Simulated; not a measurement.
# Ge8Se8 slab: levels of theory

The task, for Ge8Se8 slab: compare levels of theory; the runs are relaxing the atoms and single point.

Program: an electronic-structure code. Level of theory: DFT PBE+D3(BJ), scalar-relativistic, plane waves, PAW, and further levels as typed in the inputs. These are calculated values, not measurements.

## Step 1: The starting structure

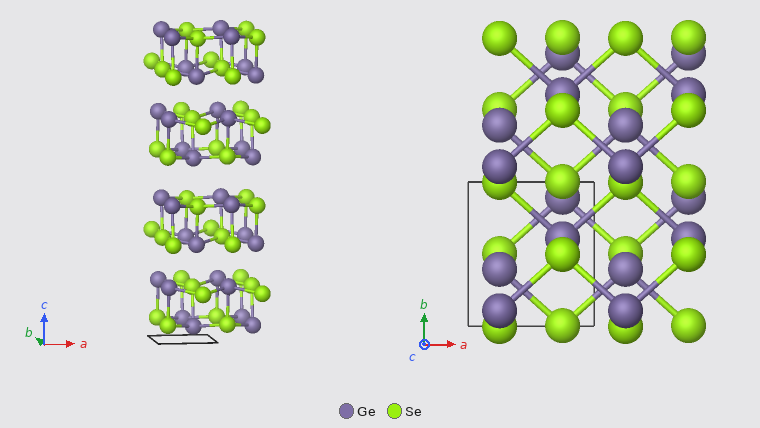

The starting structure, seen from the side (left, normal up) and from above (right) (germanium purple, selenium green). 2×2×1 cells are drawn.

Coordinates:

```
Ge Se
1.0
     3.83000    0.00000    0.00000
     0.00000    4.38000    0.00000
     0.00000    0.00000   34.96882
Ge Se
8 8
Direct
  0.75000 0.89400 0.22878
  0.25000 0.39400 0.30838
  0.75000 0.60600 0.38306
  0.25000 0.10600 0.46266
  0.75000 0.89400 0.53734
  0.25000 0.39400 0.61694
  0.75000 0.60600 0.69162
  0.25000 0.10600 0.77122
  0.25000 0.50300 0.23711
  0.75000 0.00300 0.30005
  0.25000 0.99700 0.39139
  0.75000 0.49700 0.45433
  0.25000 0.50300 0.54567
  0.75000 0.00300 0.60861
  0.25000 0.99700 0.69995
  0.75000 0.49700 0.76289
```

## Step 2: Relaxing the atoms: Ge8Se8 slab, no spin

input.yaml reads:

```yaml
crystal:
  lattice:
    - [3.83, 0.0, 0.0]
    - [0.0, 4.38, 0.0]
    - [0.0, 0.0, 34.96882]
  atoms:
    - { symbol: Ge, position: [0.75, 0.894, 0.2287752346] }
    - { symbol: Se, position: [0.25, 0.503, 0.2371063708] }
    - { symbol: Se, position: [0.75, 0.003, 0.3000527327] }
    - { symbol: Ge, position: [0.25, 0.394, 0.3083838688] }
    - { symbol: Ge, position: [0.75, 0.606, 0.3830555335] }
    - { symbol: Se, position: [0.25, 0.997, 0.3913866696] }
    - { symbol: Se, position: [0.75, 0.497, 0.4543330315] }
    - { symbol: Ge, position: [0.25, 0.106, 0.4626641677] }
    - { symbol: Ge, position: [0.75, 0.894, 0.5373358323] }
    - { symbol: Se, position: [0.25, 0.503, 0.5456669685] }
    - { symbol: Se, position: [0.75, 0.003, 0.6086133304] }
    - { symbol: Ge, position: [0.25, 0.394, 0.6169444665] }
    - { symbol: Ge, position: [0.75, 0.606, 0.6916161312] }
    - { symbol: Se, position: [0.25, 0.997, 0.6999472673] }
    - { symbol: Se, position: [0.75, 0.497, 0.7628936292] }
    - { symbol: Ge, position: [0.25, 0.106, 0.7712247654] }
scf:
  occupations: { method: gaussian, width: 0.02 }
output:
  forces: true
  stress: false
  write_density: true
  write_potential: true
  elf: true
  volumetric_format: npy
kpoints:
  mp_grid: { grid: [8, 8, 1] }
hamiltonian:
  xc: pbe
  dispersion: d3bj
relax:
  f_tol: 0.01
  max_steps: 120
```

The run is started by

```bash
$ dft run input.yaml --threads 4 --pin off --max-ram 11264MiB --backend cpu --events-out ev --progress --plain --runs-dir out
```

Log (excerpt; [...] marks lines left out):

```text
Warning: RAYON_NUM_THREADS=4 ignored (pool sized by the plan → 4); use --threads N
[...]
Pseudopotentials: kind: paw
Pseudopotential: Ge, paw, valence charge 14, recommended cutoff 420 eV (normal), Ge.paw
Pseudopotential: Se, paw, valence charge 16, recommended cutoff 420 eV (normal), Se.paw
Functional definition: PBE
[...]
Crystal: 16 atoms, lattice volume = 586.616 Å³
Basis set: ecut = 420 eV, 11511 PW (Γ), exchange–correlation on 54×60×480 points (8 copies of the dense FFT grid, shifted against one another)
Bands: 144, of which v1, the nominal top of the filled ones, is band 120 counted from 1 (119 counted from 0)
Symmetry: 4 space group operations
Space group: P21/m (ITA 11), of the structure as read, at distance tolerance 8.4e-5 Å
k-points: 25 of 64
[...]
SCF iter   1: F=—  HF=-78121.032186 eV  |F-HF|=—  |Δ(HF+E_count)|=         —  Δρ=1.35e-3  dr2=7.94e-2  ethr=1.77e-3  ⟨swp⟩=6.2  Hψ=13054  notcnv=0  defer=38
[...]
WARN: dispersion: an atom stands within reach of a switch of its C6 between two reference coordination numbers of its element: through that C6 alone, e_disp changes by 0.025 eV or more while the distances to its neighbours run over a stretch of 0.05 Å that contains this geometry (sites [...]
relax step   1: F+E_penalty+E_count = -78121.02240228 eV  Δ(F+E_penalty+E_count) = +0.000e0 eV  max|allowed force component| = 3.593e-1 eV/Å  Δτ_max = 0.0000 Å  (7 SCF iters, dr2 threshold 2.50e-6 eV, accepted)
[...]
relax step   7: F+E_penalty+E_count = -78121.13652673 eV  Δ(F+E_penalty+E_count) = -1.054e-4 eV  max|allowed force component| = 3.374e-3 eV/Å  Δτ_max = 0.0046 Å  (5 SCF iters, dr2 threshold 1.52e-7 eV, accepted)
[...]
WARN: The output density's exchange-correlation potential varies sharply where the density is thin. Do not read a vacuum level from v_tot or v_xc, or from such a field of the output density. On a cell that repeats whose density bears no net charge and no dipole along the vacuum's axis use [...]
  atom   3  Se     0.00000000     0.00172385     0.00333571
  atom   4  Ge     0.00000000    -0.00010622    -0.00328318
  atom   5  Ge     0.00000000     0.00128873     0.00074774
  atom   6  Se     0.00000000    -0.00180680    -0.00115862
  atom   7  Se     0.00000000     0.00095819    -0.00040082
  atom   8  Ge     0.00000000    -0.00050745     0.00024428
[...]
--- Band table (eV; the first three rows and the last of 25) ---
[...]
--- Relaxed structure (8 steps of the walk, 7 accepted, 0 SCFs on fresh bases) ---
  F+E_penalty+E_count = -78121.13652672 eV   max|allowed force component| = 3.336e-3 eV/Å
  atoms:
    - { symbol: Ge, position: [0.7500000000000001, 0.8985420414867619, 0.225119605417897] }
    - { symbol: Se, position: [0.25000000000000006, 0.49772827269865105, 0.2280390283466416] }
    - { symbol: Se, position: [0.7500000000000001, -0.004681340461978898, 0.29683349233882816] }
    - { symbol: Ge, position: [0.25000000000000006, 0.3941158419490529, 0.30087354260737115] }
    - { symbol: Ge, position: [0.7500000000000001, 0.6126705277626245, 0.3810496475521847] }
    - { symbol: Se, position: [0.25000000000000006, 1.0062020884254415, 0.387907147645782] }
    - { symbol: Se, position: [0.7500000000000001, 0.5059518021618756, 0.4538857064646018] }
    - { symbol: Ge, position: [0.25000000000000006, 0.11243360431593434, 0.460796266890954] }
    - { symbol: Ge, position: [0.7500000000000001, 0.8875663956840657, 0.5392037331090463] }
    - { symbol: Se, position: [0.25000000000000006, 0.4940481978381246, 0.5461142935353984] }
    - { symbol: Se, position: [0.7500000000000001, -0.006202088425441045, 0.612092852354218] }
    - { symbol: Ge, position: [0.25000000000000006, 0.3873294722373758, 0.6189503524478155] }
    - { symbol: Ge, position: [0.7500000000000001, 0.6058841580509473, 0.6991264573926291] }
    - { symbol: Se, position: [0.25000000000000006, 1.004681340461979, 0.7031665076611721] }
    - { symbol: Se, position: [0.7500000000000001, 0.5022717273013492, 0.7719609716533586] }
    - { symbol: Ge, position: [0.25000000000000006, 0.10145795851323827, 0.7748803945821031] }
```

Wall time 3.4 min (4 threads of Arm Neoverse V2, shared host); peak memory 2.9 GiB.

Relaxation path:

```
step  E - E(step 1) (eV/cell)  largest force component (eV/Å)
   1                   0.0000                          0.3593
   2                  -0.0909                          0.0917
   3                  -0.0594                          0.2565
   4                  -0.1124                          0.0299
   5                  -0.1126                          0.0362
   6                  -0.1140                          0.0211
   7                  -0.1141                          0.0034
   8                  -0.1141                          0.0033
```

Step 1 is the start. Step 3 was tried and not accepted.

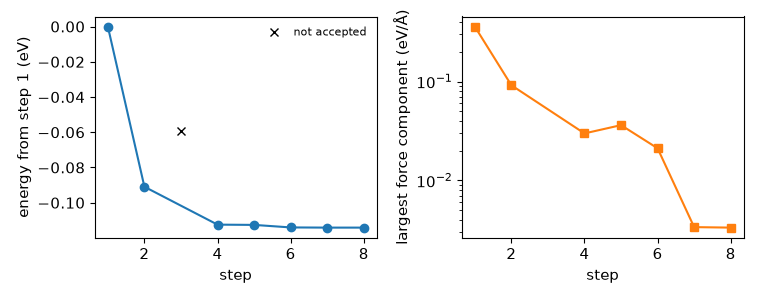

Energy and largest force along the relaxation.

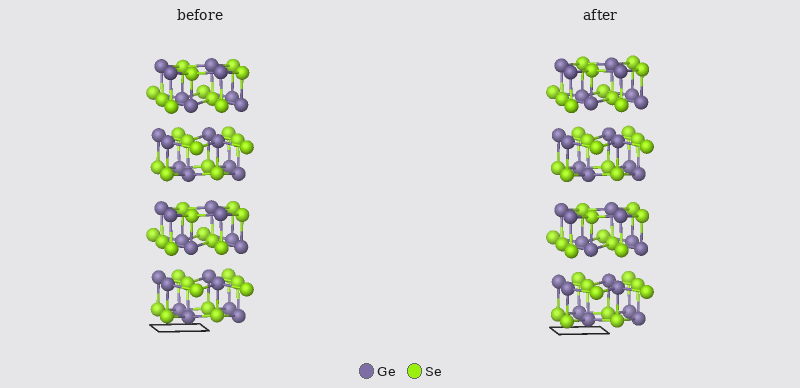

Before and after, at one scale.

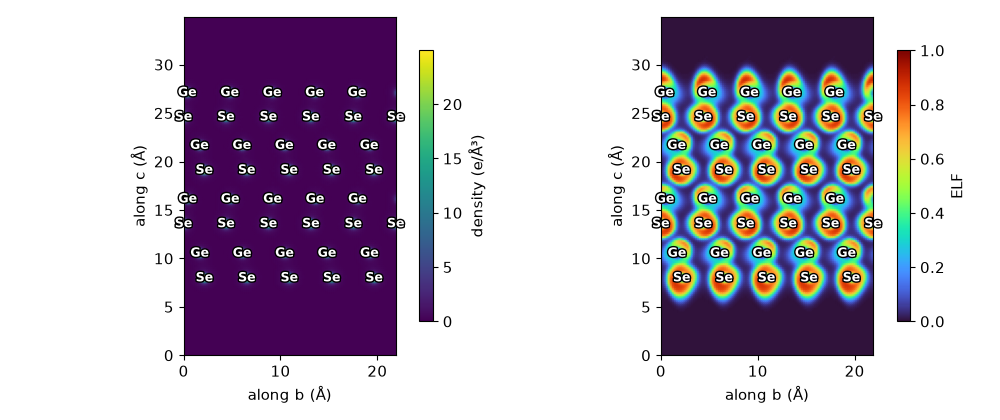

Density (left) and ELF (right) in a lattice plane of the grid's cell (edges 4.38 and 34.97 Å, at 0.250 of the third edge), which holds Se and Ge. Only atoms in the plane are labelled; the density scale stops at 24.95 e/Å³. Both are smooth fields of the valence electrons: close to the nuclei they are not physical.

The highest ELF values outside the cores: 0.88 beside Ge, off the lines to its neighbours, 1.4 Å from Ge; 0.86 beside Se, off the lines to its neighbours, 0.9 Å from Se; 0.81 on the Se–Ge line, 0.9 Å from Se.

## Step 3: Single point: PBE, mesh 10×10×1

It takes the final geometry of step 2.

The cell repeats along c, and a dipole correction in the vacuum removes the field between the copies.

input.yaml reads:

```yaml
crystal:
  lattice:
    - [3.83, 0.0, 0.0]
    - [0.0, 4.38, 0.0]
    - [0.0, 0.0, 34.96882]
  atoms:
    - { symbol: Ge, position: [0.75, 0.8985420415, 0.2251196054] }
    - { symbol: Se, position: [0.25, 0.4977282727, 0.2280390283] }
    - { symbol: Se, position: [0.75, -0.0046813405, 0.2968334923] }
    - { symbol: Ge, position: [0.25, 0.3941158419, 0.3008735426] }
    - { symbol: Ge, position: [0.75, 0.6126705278, 0.3810496476] }
    - { symbol: Se, position: [0.25, 1.0062020884, 0.3879071476] }
    - { symbol: Se, position: [0.75, 0.5059518022, 0.4538857065] }
    - { symbol: Ge, position: [0.25, 0.1124336043, 0.4607962669] }
    - { symbol: Ge, position: [0.75, 0.8875663957, 0.5392037331] }
    - { symbol: Se, position: [0.25, 0.4940481978, 0.5461142935] }
    - { symbol: Se, position: [0.75, -0.0062020884, 0.6120928524] }
    - { symbol: Ge, position: [0.25, 0.3873294722, 0.6189503524] }
    - { symbol: Ge, position: [0.75, 0.6058841581, 0.6991264574] }
    - { symbol: Se, position: [0.25, 1.0046813405, 0.7031665077] }
    - { symbol: Se, position: [0.75, 0.5022717273, 0.7719609717] }
    - { symbol: Ge, position: [0.25, 0.1014579585, 0.7748803946] }
scf:
  occupations: { method: gaussian, width: 0.01 }
  n_extra_bands: 4
output: {}
kpoints:
  mp_grid: { grid: [10, 10, 1] }
  band_path:
    path: [[[0, 0, 0], [0.5, 0, 0]], [[0, 0, 0], [0, 0.5, 0]]]
    npoints: 21
efield:
  axis: 3
  dipole_correction: true
hamiltonian:
  xc: pbe
```

The run is started by

```bash
$ dft run input.yaml --threads 4 --pin off --max-ram 11264MiB --backend cpu --events-out ev --progress --plain --runs-dir out
```

Log (excerpt; [...] marks lines left out):

```text
Warning: RAYON_NUM_THREADS=4 ignored (pool sized by the plan → 4); use --threads N
scf.n_extra_bands = 4 over 120 filled bands (N_el = 240.0): the run solves 124 bands
[...]
[... 4 set-up lines as earlier in the session ...]
[...]
Crystal: 16 atoms, lattice volume = 586.616 Å³
Basis set: ecut = 420 eV, 11511 PW (Γ)
Bands: 124, of which v1, the nominal top of the filled ones, is band 120 counted from 1 (119 counted from 0)
Symmetry: 2 space group operations
k-points: 36 of 100 (time reversal used)
[...]
SCF iter   1: F=—  HF=-78115.912851 eV  |F-HF|=—  |Δ(HF+E_count)|=         —  Δρ=1.49e-3  dr2=9.35e-2  ethr=1.77e-3  p=0.000 e·Å  D=3.87e-15 V/Å  ΔV_dip=-0.00 eV  dr2_dipole=2.86e-9  V_vac-E_F(+/−)=4.15/4.15 eV  ⟨swp⟩=6.1  Hψ=17506  notcnv=0
[...]
SCF iter  10: F=-78115.899710 eV  HF=-78115.899710 eV  |F-HF|=1.37e-8  |Δ(HF+E_count)|=  2.91e-10  Δρ=1.16e-6  dr2=2.44e-8  ethr=4.17e-11  p=-0.000 e·Å  D=-5.80e-6 V/Å  ΔV_dip=0.00 eV  dr2_dipole=1.40e-8  V_vac-E_F(+/−)=4.13/4.13 eV  ⟨swp⟩=2.8  Hψ=9689  notcnv=0
[...]
NSCF: frozen V_eff on 44 k-points
[...]
SCF converged after 10 iterations
Free energy (F): -78115.899710 eV
[...]
E sigma→0 (E₀):  -78115.899710 eV
Fermi energy:    4.136120 eV
Dipole field:    D = 0.000087 V/Å  (p = 0.000282 e·Å, saw-weighted, corrected)
Work function:   Φ+ = 4.1276 eV   Φ− = 4.1306 eV
Levels:          The Fermi level and band energies are counted from a zero that moves with the ramp; work functions are not
[...]
--- Band table (eV; the first three rows and the last of 36) ---
[...]
```

It took 2 min on 4 threads of Arm Neoverse V2, shared host; peak memory 3 GiB.

## Step 4: Single point: PBE with spin-orbit coupling

It takes the final geometry of step 2.

Changes to input.yaml since step 3:

```diff
@@ -36 +36,5 @@
   xc: pbe
+  pseudopotentials: { kind: paw_fr }
+magnetization:
+  noncollinear: true
+  spin_orbit: true
```

The run is started by

```bash
$ dft run input.yaml --threads 4 --pin off --max-ram 11264MiB --backend cpu --events-out ev --progress --plain --runs-dir out
```

Log (excerpt; [...] marks lines left out):

```text
[...]
NSCF: frozen V_eff on 44 k-points
[...]
SCF converged after 12 iterations
the last check of whether an eigenvalue changes by more than its tolerance under the output density was not made (no_room)
Magnetization: |M| = 0.0000 μB,  M = (+0.0000, +0.0000, +0.0000) μB
Absolute magnetization: 0.0000 μB (∫|m|)
  site 0: m = (+0.0000, +0.0000, +0.0000) μB, |m| = 0.0000 μB  (R = 1.05 Å)
  site 1: m = (+0.0000, +0.0000, +0.0000) μB, |m| = 0.0000 μB  (R = 1.07 Å)
  site 2: m = (+0.0000, +0.0000, +0.0000) μB, |m| = 0.0000 μB  (R = 1.05 Å)
  site 3: m = (+0.0000, +0.0000, +0.0000) μB, |m| = 0.0000 μB  (R = 1.07 Å)
  site 4: m = (+0.0000, +0.0000, +0.0000) μB, |m| = 0.0000 μB  (R = 1.07 Å)
  site 5: m = (+0.0000, +0.0000, +0.0000) μB, |m| = 0.0000 μB  (R = 1.07 Å)
  site 6: m = (+0.0000, +0.0000, +0.0000) μB, |m| = 0.0000 μB  (R = 1.07 Å)
  site 7: m = (+0.0000, +0.0000, +0.0000) μB, |m| = 0.0000 μB  (R = 1.07 Å)
  site 8: m = (+0.0000, +0.0000, +0.0000) μB, |m| = 0.0000 μB  (R = 1.07 Å)
  site 9: m = (+0.0000, +0.0000, +0.0000) μB, |m| = 0.0000 μB  (R = 1.07 Å)
  site 10: m = (+0.0000, +0.0000, +0.0000) μB, |m| = 0.0000 μB  (R = 1.07 Å)
  site 11: m = (+0.0000, +0.0000, +0.0000) μB, |m| = 0.0000 μB  (R = 1.07 Å)
  site 12: m = (+0.0000, +0.0000, +0.0000) μB, |m| = 0.0000 μB  (R = 1.07 Å)
  site 13: m = (+0.0000, +0.0000, +0.0000) μB, |m| = 0.0000 μB  (R = 1.05 Å)
  site 14: m = (+0.0000, +0.0000, +0.0000) μB, |m| = 0.0000 μB  (R = 1.07 Å)
  site 15: m = (+0.0000, +0.0000, +0.0000) μB, |m| = 0.0000 μB  (R = 1.05 Å)
Free energy (F): -78118.002628 eV
[...]
E sigma→0 (E₀):  -78118.002628 eV
Fermi energy:    4.140053 eV
Dipole field:    D = 0.000086 V/Å  (p = 0.000280 e·Å, saw-weighted, corrected)
Work function:   Φ+ = 4.1228 eV   Φ− = 4.1258 eV
Levels:          The Fermi level and band energies are counted from a zero that moves with the ramp; work functions are not
[...]
--- Band table (eV; the first three rows and the last of 36) ---
[...]
```

Run time: 25 min. Hardware: 4 threads of Arm Neoverse V2, shared host; peak memory 10 GiB.

## Step 5: Single point: r2SCAN, no spin

It takes the final geometry of step 2.

Changes to input.yaml since step 4:

```diff
@@ -25,3 +25,7 @@
   n_extra_bands: 4
-output: {}
+output:
+  write_density: true
+  write_potential: true
+  elf: true
+  volumetric_format: npy
 kpoints:
@@ -35,6 +39,2 @@
 hamiltonian:
-  xc: pbe
-  pseudopotentials: { kind: paw_fr }
-magnetization:
-  noncollinear: true
-  spin_orbit: true
+  xc: r2scan
```

The run is started by

```bash
$ dft run input.yaml --threads 4 --pin off --max-ram 11264MiB --backend cpu --events-out ev --progress --plain --runs-dir out
```

Log (excerpt; [...] marks lines left out):

```text
Warning: RAYON_NUM_THREADS=4 ignored (pool sized by the plan → 4); use --threads N
scf.n_extra_bands = 4 over 120 filled bands (N_el = 240.0): the run solves 124 bands
[...]
[... 1 set-up line as earlier in the session ...]
Pseudopotential: Ge, paw, valence charge 14, recommended cutoff 500 eV (meta_gga), Ge.paw
Pseudopotential: Se, paw, valence charge 16, recommended cutoff 500 eV (meta_gga), Se.paw
Functional definition: r2SCAN
[...]
Crystal: 16 atoms, lattice volume = 586.616 Å³
Basis set: ecut = 500 eV, 14809 PW (Γ), exchange–correlation on 120×128×1024 points (64 copies of the dense FFT grid, shifted against one another)
Bands: 124, of which v1, the nominal top of the filled ones, is band 120 counted from 1 (119 counted from 0)
[... 1 set-up line as earlier in the session ...]
k-points: 36 of 100 (time reversal used)
[...]
SCF iter   1: F=—  HF=-78250.965661 eV  |F-HF|=—  |Δ(HF+E_count)|=         —  Δρ=4.47e-3  dr2=1.63e-1  dr2_τ=2.69e-2  ethr=1.77e-3  p=0.000 e·Å  D=2.48e-13 V/Å  ΔV_dip=-0.00 eV  dr2_dipole=6.76e-10  V_vac-E_F(+/−)=4.29/4.29 eV  ⟨swp⟩=6.0  Hψ=17590  notcnv=0
[...]
SCF iter  10: F=-78251.025753 eV  HF=-78251.025753 eV  |F-HF|=8.95e-8  |Δ(HF+E_count)|=   1.36e-7  Δρ=1.54e-6  dr2=7.25e-8  dr2_τ=5.43e-10  ethr=4.17e-11  p=-0.000 e·Å  D=-1.45e-5 V/Å  ΔV_dip=0.00 eV  dr2_dipole=5.80e-8  V_vac-E_F(+/−)=4.24/4.24 eV  ⟨swp⟩=3.6  Hψ=11619  notcnv=0
[...]
NSCF: frozen V_eff on 44 k-points
[...]
WARN: The output density's exchange-correlation potential varies sharply where the density is thin. Do not read a vacuum level from v_tot or v_xc, or from such a field of the output density. On a cell that repeats whose density bears no net charge and no dipole along the vacuum's axis use [...]
SCF converged after 10 iterations
Free energy (F): -78251.025753 eV
[...]
E sigma→0 (E₀):  -78251.025753 eV
Fermi energy:    4.032753 eV
Dipole field:    D = 0.000175 V/Å  (p = 0.000566 e·Å, saw-weighted, corrected)
Work function:   Φ+ = 4.2371 eV   Φ− = 4.2432 eV
Levels:          The Fermi level and band energies are counted from a zero that moves with the ramp; work functions are not
[...]
--- Band table (eV; the first three rows and the last of 36) ---
[...]
```

Wall time 4.2 min (4 threads of Arm Neoverse V2, shared host); peak memory 5.4 GiB.

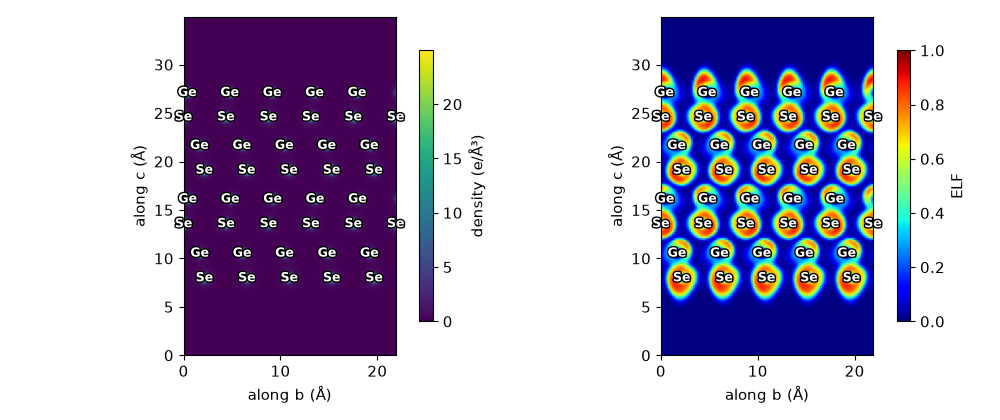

Density (left) and ELF (right) in a lattice plane of the grid's cell (edges 4.38 and 34.97 Å, at 0.250 of the third edge), which holds Se and Ge. Only atoms in the plane are labelled; the density scale stops at 24.95 e/Å³. Both are smooth fields of the valence electrons: close to the nuclei they are not physical.

The highest ELF values outside the cores: 0.89 beside Ge, off the lines to its neighbours, 1.4 Å from Ge; 0.87 beside Se, off the lines to its neighbours, 0.9 Å from Se; 0.81 on the Se–Ge line, 0.9 Å from Se.

## Step 6: Single point: LDA

It takes the final geometry of step 2.

Changes to input.yaml since step 5:

```diff
@@ -25,7 +25,3 @@
   n_extra_bands: 4
-output:
-  write_density: true
-  write_potential: true
-  elf: true
-  volumetric_format: npy
+output: {}
 kpoints:
@@ -39,2 +35,2 @@
 hamiltonian:
-  xc: r2scan
+  xc: lda
```

The run is started by

```bash
$ dft run input.yaml --threads 4 --pin off --max-ram 11264MiB --backend cpu --events-out ev --progress --plain --runs-dir out
```

Log (excerpt; [...] marks lines left out):

```text
Warning: RAYON_NUM_THREADS=4 ignored (pool sized by the plan → 4); use --threads N
scf.n_extra_bands = 4 over 120 filled bands (N_el = 240.0): the run solves 124 bands
[...]
[... 3 set-up lines as earlier in the session ...]
Functional definition: SPW92
[...]
Crystal: 16 atoms, lattice volume = 586.616 Å³
Basis set: ecut = 420 eV, 11511 PW (Γ)
Bands: 124, of which v1, the nominal top of the filled ones, is band 120 counted from 1 (119 counted from 0)
[... 1 set-up line as earlier in the session ...]
k-points: 36 of 100 (time reversal used)
[...]
SCF iter   1: F=—  HF=-76794.668998 eV  |F-HF|=—  |Δ(HF+E_count)|=         —  Δρ=3.69e-3  dr2=1.08e-1  ethr=1.77e-3  p=0.000 e·Å  D=3.87e-15 V/Å  ΔV_dip=-0.00 eV  dr2_dipole=4.78e-9  V_vac-E_F(+/−)=4.50/4.50 eV  ⟨swp⟩=6.1  Hψ=17547  notcnv=0
[...]
SCF iter  10: F=-76794.637602 eV  HF=-76794.637602 eV  |F-HF|=1.49e-8  |Δ(HF+E_count)|=   7.18e-8  Δρ=1.83e-6  dr2=5.36e-8  ethr=4.17e-11  p=-0.000 e·Å  D=-5.74e-6 V/Å  ΔV_dip=0.00 eV  dr2_dipole=1.33e-8  V_vac-E_F(+/−)=4.41/4.41 eV  ⟨swp⟩=2.6  Hψ=14070  notcnv=0
[...]
NSCF: frozen V_eff on 44 k-points
[...]
SCF converged after 10 iterations
Free energy (F): -76794.637602 eV
[...]
E sigma→0 (E₀):  -76794.637602 eV
Fermi energy:    3.811619 eV
Dipole field:    D = 0.000085 V/Å  (p = 0.000275 e·Å, saw-weighted, corrected)
Work function:   Φ+ = 4.4109 eV   Φ− = 4.4139 eV
Levels:          The Fermi level and band energies are counted from a zero that moves with the ramp; work functions are not
[...]
--- Band table (eV; the first three rows and the last of 36) ---
[...]
```

Run time: 2.2 min. Hardware: 4 threads of Arm Neoverse V2, shared host; peak memory 3 GiB.

## Step 7: Results

| step | level | k mesh | energy (eV) | gap on the mesh (eV) | time |
| --- | --- | --- | --- | --- | --- |
| 2 | PBE+D3(BJ) | 8×8×1 | -78121.137 | 0.73 | 3.4 min |
| 3 | PBE | 10×10×1 | -78115.900 | 0.72 | 2 min |
| 4 | PBE with spin-orbit coupling | 10×10×1 | -78118.003 | 0.71 | 25 min |
| 5 | r2SCAN | 10×10×1 | -78251.026 | 0.91 | 4.2 min |
| 6 | LDA | 10×10×1 | -76794.638 | 0.67 | 2.2 min |

Totals of different systems or levels have different zeros; only balanced differences at one level mean anything.

The rows set the runs side by side; convergence of the settings was not tested in this session.

The gaps are Kohn-Sham values of a semilocal functional, not quasiparticle or optical gaps. Such gaps usually fall short of the measured ones.
